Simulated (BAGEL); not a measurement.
# One shape, several levels: triplet Si2H5ClO

Wanted: a comparison of 4 runs (ROHF/6-31G*, UHF/6-31G*, ROHF/def2-SVP, UHF/def2-SVP) of triplet Si2H5ClO. 

The calculation is run with BAGEL 1.2.2.

1 further run of the same task is left out (it didn't finish).

### 1 Starting point

Si2H5ClO: 9 atoms, total charge 0, spin state triplet. As SMILES of the parent species, `O[SiH2][SiH2]Cl`. Geometry: relaxed at PBE0-D4/def2-TZVP. This is one conformer, not always the lowest. That shape belongs to the parent species and isn't relaxed for this state.

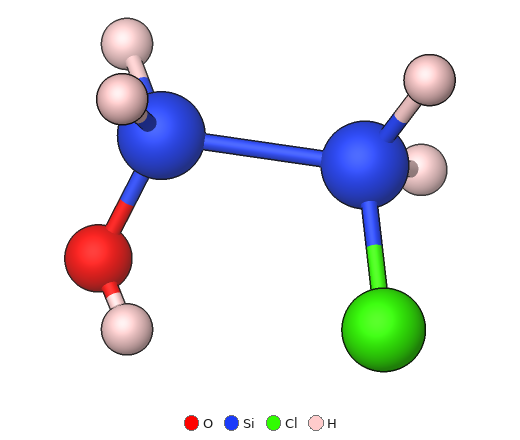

Viewed from a chosen angle; oxygen red, silicon blue, chlorine green, hydrogen pink.

### 2 A single-point energy at ROHF/6-31G(d) (density fitting with qzvpp-jkfit, spherical functions) (run 1)

input.json

```json
{ "bagel" : [

{
  "title" : "molecule",
  "basis" : "6-31gs.json",
  "df_basis" : "qzvpp-jkfit",
  "angstrom" : true,
  "geometry" : [
    { "atom" : "O", "xyz" : [   -1.940600,    0.469000,   -0.094400 ] },
    { "atom" : "Si", "xyz" : [   -0.430800,    0.947000,    0.365300 ] },
    { "atom" : "Si", "xyz" : [    1.118900,   -0.645500,   -0.395400 ] },
    { "atom" : "Cl", "xyz" : [    0.206900,   -2.468800,    0.006900 ] },
    { "atom" : "H", "xyz" : [   -2.152000,   -0.459100,    0.028600 ] },
    { "atom" : "H", "xyz" : [   -0.204500,    2.284700,   -0.234700 ] },
    { "atom" : "H", "xyz" : [   -0.300400,    1.050600,    1.846400 ] },
    { "atom" : "H", "xyz" : [    1.369800,   -0.599200,   -1.858100 ] },
    { "atom" : "H", "xyz" : [    2.421200,   -0.625100,    0.318400 ] }
  ]
},
{ "title" : "rohf", "nopen" : 2 },
{ "title" : "print", "file" : "orbitals.molden", "orbitals" : true }

]}
```

The basis set 6-31G* is read from a file made from the Basis Set Exchange's data (not shown).

Run with:

```console
$ BAGEL_NUM_THREADS=1 BAGEL input.json > input.out
```

What it wrote:

```text
* using 1 threads per process

  ===============================================================
  ===============================================================

  *** Geometry ***

  { "atom" : "O", "xyz" : [     -3.667203,      0.886282,     -0.178390 ] },
  { "atom" : "Si", "xyz" : [     -0.814094,      1.789571,      0.690317 ] },
  { "atom" : "Si", "xyz" : [      2.114415,     -1.219818,     -0.747198 ] },
  { "atom" : "Cl", "xyz" : [      0.390984,     -4.665356,      0.013039 ] },
  { "atom" : "H", "xyz" : [     -4.066691,     -0.867573,      0.054046 ] },
  { "atom" : "H", "xyz" : [     -0.386449,      4.317457,     -0.443519 ] },
  { "atom" : "H", "xyz" : [     -0.567674,      1.985346,      3.489190 ] },
  { "atom" : "H", "xyz" : [      2.588547,     -1.132324,     -3.511300 ] },
  { "atom" : "H", "xyz" : [      4.575405,     -1.181268,      0.601689 ] },

  Number of auxiliary basis functions:      551

  Since a DF basis is specified, we compute 2- and 3-index integrals:
    o Being stored without compression. Storage requirement is 0.027 GB

  Number of basis functions:       78
  Number of electrons      :       58

    * METHOD: MOLECULE                             0.37

  *** Open-shell HF ***

  === Nuclear Repulsion ===
   273.9063606204

      * DIIS with orbital gradients will be used.

  === ROHF iteration (6-31gs.json) ===
      0      -1114.67325555          0.03915768           0.19
      1      -1114.77701124          0.03515475           0.18
      2      -1114.84889963          0.02644928           0.19
      3      -1114.93758364          0.00198607           0.18
      4      -1114.94081631          0.00114049           0.19
      5      -1114.94214573          0.00056606           0.19
[... 20 lines of this table left out ...]
     26      -1114.94305406          0.00000001           0.18
     27      -1114.94305406          0.00000001           0.17
    * SCF iteration converged.

    * S^2 (ROHF) is 2.0000

    * Permanent dipole moment:
           (    0.049058,    -0.317616,    -0.243110) a.u.

    * METHOD: ROHF                                 5.26

    * METHOD: PRINT                                0.01

  ===============================================================
```

It took 6.3 s on 1 thread of Intel Xeon Platinum 8488C (Sapphire Rapids), shared host; peak memory 0.13 GiB.

### 3 A single-point energy at UHF/6-31G(d) (density fitting with qzvpp-jkfit, spherical functions) (run 2)

calc.json

```json
{ "bagel": [

{
  "title": "molecule",
  "basis": "6-31gs.json",
  "df_basis": "qzvpp-jkfit",
  "angstrom": true,
  "geometry": [
    { "atom": "O", "xyz": [      -1.940600,       0.469000,      -0.094400 ] },
    { "atom": "Si", "xyz": [      -0.430800,       0.947000,       0.365300 ] },
    { "atom": "Si", "xyz": [       1.118900,      -0.645500,      -0.395400 ] },
    { "atom": "Cl", "xyz": [       0.206900,      -2.468800,       0.006900 ] },
    { "atom": "H", "xyz": [      -2.152000,      -0.459100,       0.028600 ] },
    { "atom": "H", "xyz": [      -0.204500,       2.284700,      -0.234700 ] },
    { "atom": "H", "xyz": [      -0.300400,       1.050600,       1.846400 ] },
    { "atom": "H", "xyz": [       1.369800,      -0.599200,      -1.858100 ] },
    { "atom": "H", "xyz": [       2.421200,      -0.625100,       0.318400 ] }
  ]
},

{ "title": "uhf", "nopen": 2 },

{ "title": "print", "file": "orbitals.molden", "orbitals": true }

]}
```

The basis set 6-31G* is read from a file made from the Basis Set Exchange's data (not shown).

Run with:

```console
$ BAGEL_NUM_THREADS=1 BAGEL calc.json > calc.out
```

What it wrote:

```text
* using 1 threads per process

  ===============================================================
  ===============================================================

  *** Geometry ***

  { "atom" : "O", "xyz" : [     -3.667203,      0.886282,     -0.178390 ] },
  { "atom" : "Si", "xyz" : [     -0.814094,      1.789571,      0.690317 ] },
  { "atom" : "Si", "xyz" : [      2.114415,     -1.219818,     -0.747198 ] },
  { "atom" : "Cl", "xyz" : [      0.390984,     -4.665356,      0.013039 ] },
  { "atom" : "H", "xyz" : [     -4.066691,     -0.867573,      0.054046 ] },
  { "atom" : "H", "xyz" : [     -0.386449,      4.317457,     -0.443519 ] },
  { "atom" : "H", "xyz" : [     -0.567674,      1.985346,      3.489190 ] },
  { "atom" : "H", "xyz" : [      2.588547,     -1.132324,     -3.511300 ] },
  { "atom" : "H", "xyz" : [      4.575405,     -1.181268,      0.601689 ] },

  Number of auxiliary basis functions:      551

  Since a DF basis is specified, we compute 2- and 3-index integrals:
    o Being stored without compression. Storage requirement is 0.027 GB

  Number of basis functions:       78
  Number of electrons      :       58

    * METHOD: MOLECULE                             0.33

  *** Open-shell HF ***

  === Nuclear Repulsion ===
   273.9063606204

      * DIIS with orbital gradients will be used.

  === UHF iteration (6-31gs.json) ===
      0      -1114.67325555          0.03915768           0.18
      1      -1114.78362466          0.03475136           0.18
      2      -1114.85741171          0.02587816           0.19
      3      -1114.94074507          0.00182569           0.18
      4      -1114.94377115          0.00101329           0.18
      5      -1114.94480508          0.00050577           0.18
[... 24 lines of this table left out ...]
     30      -1114.94569715          0.00000001           0.17
     31      -1114.94569715          0.00000001           0.17
    * SCF iteration converged.

    * S^2 (UHF) is 2.0089

    * Permanent dipole moment:
           (    0.078197,    -0.313818,    -0.250953) a.u.

    * METHOD: UHF                                  5.89

    * METHOD: PRINT                                0.01

  ===============================================================
```

Wall time 6.6 s (1 thread of Intel Xeon Platinum 8488C (Sapphire Rapids), shared host); peak memory 0.13 GiB.

Run 3 isn't shown in full; the table further down has it.

### 4 A single-point energy at UHF/def2-SVP (density fitting with qzvpp-jkfit) (run 4)

job.json

```json
{ "bagel" : [

{
  "title" : "molecule",
  "basis" : "svp",
  "df_basis" : "qzvpp-jkfit",
  "angstrom" : true,
  "geometry" : [
    { "atom" : "O", "xyz" : [   -1.940600,    0.469000,   -0.094400 ] },
    { "atom" : "Si", "xyz" : [   -0.430800,    0.947000,    0.365300 ] },
    { "atom" : "Si", "xyz" : [    1.118900,   -0.645500,   -0.395400 ] },
    { "atom" : "Cl", "xyz" : [    0.206900,   -2.468800,    0.006900 ] },
    { "atom" : "H", "xyz" : [   -2.152000,   -0.459100,    0.028600 ] },
    { "atom" : "H", "xyz" : [   -0.204500,    2.284700,   -0.234700 ] },
    { "atom" : "H", "xyz" : [   -0.300400,    1.050600,    1.846400 ] },
    { "atom" : "H", "xyz" : [    1.369800,   -0.599200,   -1.858100 ] },
    { "atom" : "H", "xyz" : [    2.421200,   -0.625100,    0.318400 ] }
  ]
},
{
  "title" : "uhf",
  "nopen" : 2
},
{
  "title" : "print",
  "file" : "orbitals.molden",
  "orbitals" : true
}

]}
```

Run with:

```console
$ BAGEL_NUM_THREADS=1 BAGEL job.json > job.out
```

What it wrote:

```text
* using 1 threads per process

  ===============================================================
  ===============================================================

  *** Geometry ***

  { "atom" : "O", "xyz" : [     -3.667203,      0.886282,     -0.178390 ] },
  { "atom" : "Si", "xyz" : [     -0.814094,      1.789571,      0.690317 ] },
  { "atom" : "Si", "xyz" : [      2.114415,     -1.219818,     -0.747198 ] },
  { "atom" : "Cl", "xyz" : [      0.390984,     -4.665356,      0.013039 ] },
  { "atom" : "H", "xyz" : [     -4.066691,     -0.867573,      0.054046 ] },
  { "atom" : "H", "xyz" : [     -0.386449,      4.317457,     -0.443519 ] },
  { "atom" : "H", "xyz" : [     -0.567674,      1.985346,      3.489190 ] },
  { "atom" : "H", "xyz" : [      2.588547,     -1.132324,     -3.511300 ] },
  { "atom" : "H", "xyz" : [      4.575405,     -1.181268,      0.601689 ] },

  Number of auxiliary basis functions:      551

  Since a DF basis is specified, we compute 2- and 3-index integrals:
    o Being stored without compression. Storage requirement is 0.038 GB

  Number of basis functions:       93
  Number of electrons      :       58

    * METHOD: MOLECULE                             0.31

  *** Open-shell HF ***

  === Nuclear Repulsion ===
   273.9063606204

      * DIIS with orbital gradients will be used.

  === UHF iteration (svp) ===
      0      -1114.35134952          0.03347928           0.24
      1      -1114.45093704          0.03101219           0.27
      2      -1114.52628520          0.02298518           0.23
      3      -1114.61291748          0.00181387           0.24
      4      -1114.61703008          0.00102631           0.24
      5      -1114.61848630          0.00049780           0.24
[... 25 lines of this table left out ...]
     31      -1114.61965022          0.00000001           0.23
     32      -1114.61965022          0.00000001           0.23
    * SCF iteration converged.

    * S^2 (UHF) is 2.0093

    * Permanent dipole moment:
           (   -0.053487,    -0.178972,    -0.190546) a.u.

    * METHOD: UHF                                  7.92

    * METHOD: PRINT                                0.01

  ===============================================================
```

Wall time 8.7 s (1 thread of Intel Xeon Platinum 8488C (Sapphire Rapids), shared host); peak memory 0.16 GiB.

### 5 Overview of the runs

| run | level | energy (Eh) | dipole moment (D) | ⟨S²⟩ | wall time |
| --- | --- | --- | --- | --- | --- |
| 1 | ROHF/6-31G* (density fitting with qzvpp-jkfit, spherical functions) | -1114.943054 | 1.02 | 2.000 | 6.3 s |
| 2 | UHF/6-31G* (density fitting with qzvpp-jkfit, spherical functions) | -1114.945697 | 1.04 | 2.009 | 6.6 s |
| 3 | ROHF/def2-SVP (density fitting with qzvpp-jkfit) | -1114.616732 | 0.70 | 2.000 | 8.1 s |
| 4 | UHF/def2-SVP (density fitting with qzvpp-jkfit) | -1114.619650 | 0.68 | 2.009 | 8.7 s |

### 6 Outcome

```
            quantity           value
 run 4: total energy  -1114.61965 Eh
run 4: dipole moment          0.68 D
         run 4: ⟨S²⟩           2.009
```

In words: The dipole moment (its size) runs from 0.68 D (UHF/def2-SVP) to 1.04 D (UHF/6-31G*). All runs together took 30 s, the longest 8.7 s.
